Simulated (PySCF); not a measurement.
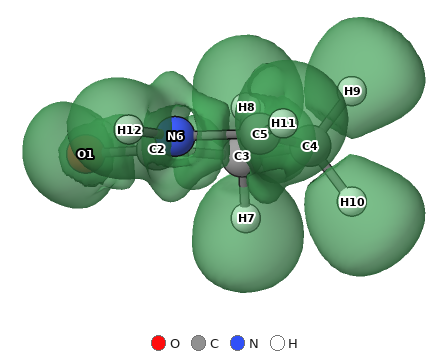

Figure. C4H6NO (SMILES O=C1CC[CH]N1) (doublet). Isosurface of the electron localisation function at 0.75 (green), seen from one side. Core shells and regions of very low density are left out.

Geometry: GFN2-xTB.

All numbers below come from UKS B3LYP, pcH-1 on C H N O, non-relativistic, mean-field spin-orbit, GIAO in PySCF.

```yaml
atoms:
  - { symbol: O, position_ang: [-0.8994, 2.2036, -0.8212] }
  - { symbol: C, position_ang: [-0.4132, 1.1685, -0.4143] }
  - { symbol: C, position_ang: [-1.0572, -0.2072, -0.3199] }
  - { symbol: C, position_ang: [0.0237, -1.1273, 0.2658] }
  - { symbol: C, position_ang: [1.1865, -0.2217, 0.4624] }
  - { symbol: N, position_ang: [0.8633, 1.0375, 0.0583] }
  - { symbol: H, position_ang: [-1.9440, -0.1446, 0.3110] }
  - { symbol: H, position_ang: [-1.3834, -0.5185, -1.3123] }
  - { symbol: H, position_ang: [0.2679, -1.9539, -0.4106] }
  - { symbol: H, position_ang: [-0.2951, -1.5833, 1.2096] }
  - { symbol: H, position_ang: [2.1516, -0.4730, 0.8460] }
  - { symbol: H, position_ang: [1.5004, 1.8193, 0.0992] }
```

### Describe the localisation domains.

The ELF exceeds this value in two regions between bonded C–C atoms (shared pairs), six regions around hydrogen nuclei and one region on O in which the atom's valence shell and bonds are merged.

Values along some short contacts:
C–O (1.21 Å): the ELF peaks at about 0.85 between the atoms (a multiple bond). C–N (1.36 Å): the ELF peaks at about 0.90 between the atoms: a covalent bond.

The PySCF run behind this (12 atoms in its input) took 27 s (wall time) on one thread of Arm Neoverse V2, with a peak memory of 0.83 GiB. The host was shared, so the time is rough.
